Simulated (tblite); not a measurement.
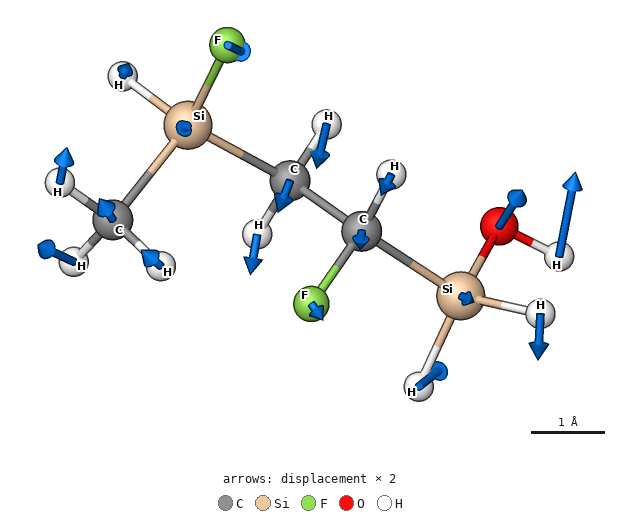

This is a relaxation of C3H10F2OSi2. The starting structure is drawn; blue arrows show the displacements, 2 times their true length. The two geometries are superimposed by the best rigid fit.

A ball-and-stick model, seen at a tilt.

All numbers below come from tblite 0.8.0, GFN2-xTB geometry optimisation, gas phase. 

Question: What happened in the run?

Answer: After 129 geometry steps the energy has fallen by 14.2 kcal/mol. The largest move after the best rigid fit is that of an H atom, 0.63 Å. By element the largest moves are H 0.63 Å, O 0.52 Å, F 0.40 Å, C 0.25 Å, Si 0.16 Å. Near-neighbour distances that change, for instance: O–Si 1.720 → 1.625 Å, F–Si 1.700 → 1.623 Å, C–Si 1.864 → 1.905 Å, C–Si 1.877 → 1.914 Å. Bond angles that change, for instance: Si–O–H 107.1° → 122.3°, C–Si–O 110.5° → 102.2°, F–C–H 112.4° → 104.8°.

The GFN2-xTB geometry optimisation behind this (18 atoms in its input) took 1.7 s of wall time on one thread of Arm Neoverse N1, with a peak memory of 0.18 GiB. The host was shared with other jobs, which can slow a run.
